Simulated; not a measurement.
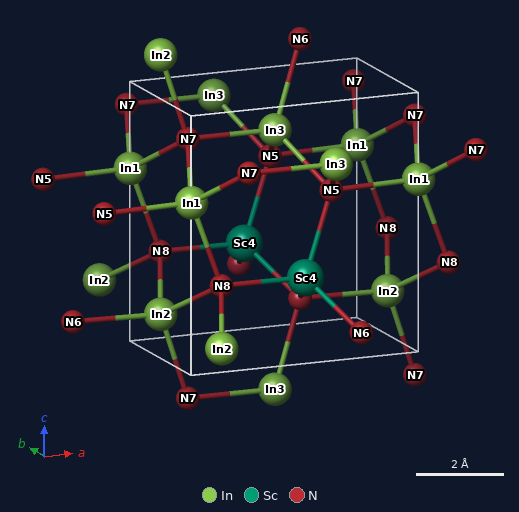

A crystal of ScIn₃N₄ (a generated structure, set up in Pm), before the relaxation. The picture is a ball-and-stick view of the cell of the calculation, seen slightly off an axis.

These are results of an electronic-structure code, DFT, r2SCAN, plane waves, PAW, not measurements.

Input file:
```yaml
crystal:
  lattice:
    - [5.6991717302, 0.0, -0.0006391701]
    - [0.0, 3.5676241563, 0.0]
    - [-0.0006779394, 0.0, 6.1642242851]
  atoms:
    - { symbol: In, position: [0.0023217842, 0.0, 0.6653900198] }
    - { symbol: In, position: [0.0010431481, 0.5, 0.1691236294] }
    - { symbol: In, position: [0.5047875298, 0.5, 0.8345189893] }
    - { symbol: Sc, position: [0.504559493, 0.0, 0.3310011642] }
    - { symbol: "N", position: [0.6176107471, 0.0, 0.6574063552] }
    - { symbol: "N", position: [0.6148909562, 0.5, 0.1752571099] }
    - { symbol: "N", position: [0.1204635919, 0.5, 0.8344457174] }
    - { symbol: "N", position: [0.1343227497, 0.0, 0.3328570148] }
kpoints:
  mp_grid: { grid: [4, 6, 4] }
hamiltonian:
  xc: r2scan
scf:
  occupations: { method: fermi_dirac, width: 0.02 }
relax:
  f_tol: 0.005
  cell: {}
```

Command:
```bash
dft run input.yaml --threads 4 --pin off --max-ram 6451MiB --backend cpu --events-out ev --progress --plain --runs-dir out
```

Question: What does the optimiser find from here?

Answer: N8 moves most relative to the cell: 0.012 Å along −a. By element the largest moves are N 0.012 Å, In 0.005 Å, Sc 0.003 Å. The volume changes by −2.5 %, with a 5.699 → 5.639 Å (−1.1 %), b 3.568 → 3.543 Å (−0.7 %), c 6.164 → 6.119 Å (−0.7 %). Some distances before and after: In2–N6 2.201 → 2.179 Å, In2–N8 2.186 → 2.165 Å, In1–N8 2.184 → 2.163 Å, In1–N5 2.193 → 2.173 Å. The space group stays Pm (No. 6). After 4 accepted moves (5 points after the start) the energy has fallen by 4.4 meV per atom. Largest force component: 0.14 eV/Å at the start, 0.00044 eV/Å at the end. Pressure: −3.33 GPa at the start and 0.00 GPa at the end. At 1 point the geometry stayed and the basis and grid were re-selected for the new cell (energy shift of 0.1 meV per atom at most each time). Cost: 43 s on 4 threads of Intel(R) Xeon(R) Platinum 8488C (Sapphire Rapids), on a shared host, peak memory 0.8 GiB.

The structure at the end:

```
In Sc N
1.0
     5.63885    0.00000   -0.00143
     0.00000    3.54319    0.00000
    -0.00153    0.00000    6.11875
In Sc N
3 1 4
Direct
  0.00285 0.00000 0.66565
  0.00183 0.50000 0.16880
  0.50501 0.50000 0.83430
  0.50504 0.00000 0.33128
  0.61759 0.00000 0.65900
  0.61538 0.50000 0.17389
  0.12002 0.50000 0.83421
  0.13228 0.00000 0.33289
```

After the run, drawn alike:

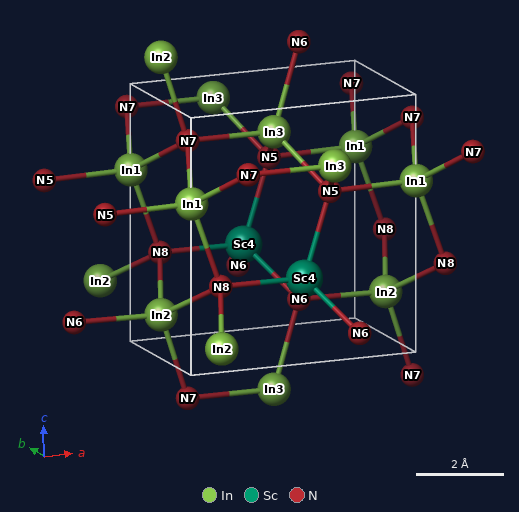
